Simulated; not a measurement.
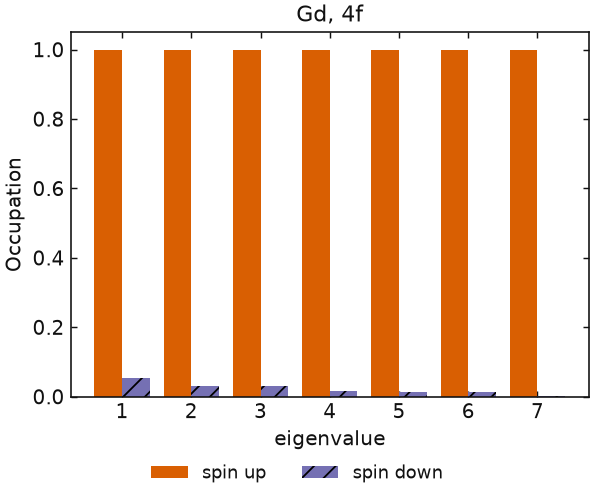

Eigenvalues of the local occupation matrix of the f shell (Löwdin-orthogonalised atomic projectors).

This input was run:

```
crystal:
  lattice:
    - [1.7594485415, 1.015818089, 5.2636622046]
    - [-1.7594485415, 1.015818089, 5.2636622046]
    - [0.0, -2.0316361781, 5.2636622046]
  atoms:
    - { symbol: Ag, position: [0.5, 0.5, 0.5] }
    - { symbol: Gd, position: [0.0, 0.0, 0.0], spin: 7.45 }
    - { symbol: O, position: [0.263684268, 0.263684268, 0.263684268] }
    - { symbol: O, position: [0.736315732, 0.736315732, 0.736315732] }
basis:
  ecutwfc: 420
  ecutrho_ratio: 4
kpoints:
  mp_grid: { grid: [10, 10, 10] }
  band_path:
    path:
      - [[0.0, 0.0, 0.0], [0.5, 0.5, 0.5], [0.80850403, 0.19149597, 0.5]]
      - [[0.5, -0.19149597, 0.19149597], [0.5, 0.0, 0.0], [0.0, 0.0, 0.0], [0.34574799, -0.34574799, 0.0]]
      - [[0.65425201, 0.0, 0.34574799], [0.5, 0.0, 0.5], [0.0, 0.0, 0.0]]
    npoints: 14
hamiltonian:
  xc: pbesol
scf:
  occupations: { method: gaussian, width: 0.05 }
  lower_state_search: "off"
  n_extra_bands: 21
output:
  forces: true
  stress: true
  eigenvalues: true
  populations: true
  hubbard: { sites: [{ species: Gd, l: f }] }
  dos: { projected: true, de: 0.02, nscf_kmesh: { grid: [15, 15, 15] } }
  bader: false
  write_density: true
  write_potential: true
  elf: true
  volumetric_format: npy
magnetization:
  spin_polarized: true
checkpoint:
  read: start.run
  write: ck
  compress: false
  write_wavefunctions: false
  write_every: 100000
```

Run as:
```bash
dft run input.yaml --threads 4 --pin off --max-ram 4096MiB --backend cpu --events-out ev --progress --plain --runs-dir out
```

> How many states of the shell are filled, counting eigenvalues over 0.6?

Counting eigenvalues over 0.6 as filled, Gd has 7 filled f states (f⁷), 7 up and 0 down; the eigenvalues sum to 7.2. The small eigenvalues come from mixing with neighbours' orbitals.

The structure was built from a prototype or by substitution, so it need not be a known phase. Spin-orbit coupling is left out, which matters for Gd. Open shells can settle in several states, and this one need not be the lowest.

Timing: the calculation behind this (4 atoms in its input, 2 SCF iterations) took 47 s (wall time) on 4 threads (processor not recorded). The program was a development build.
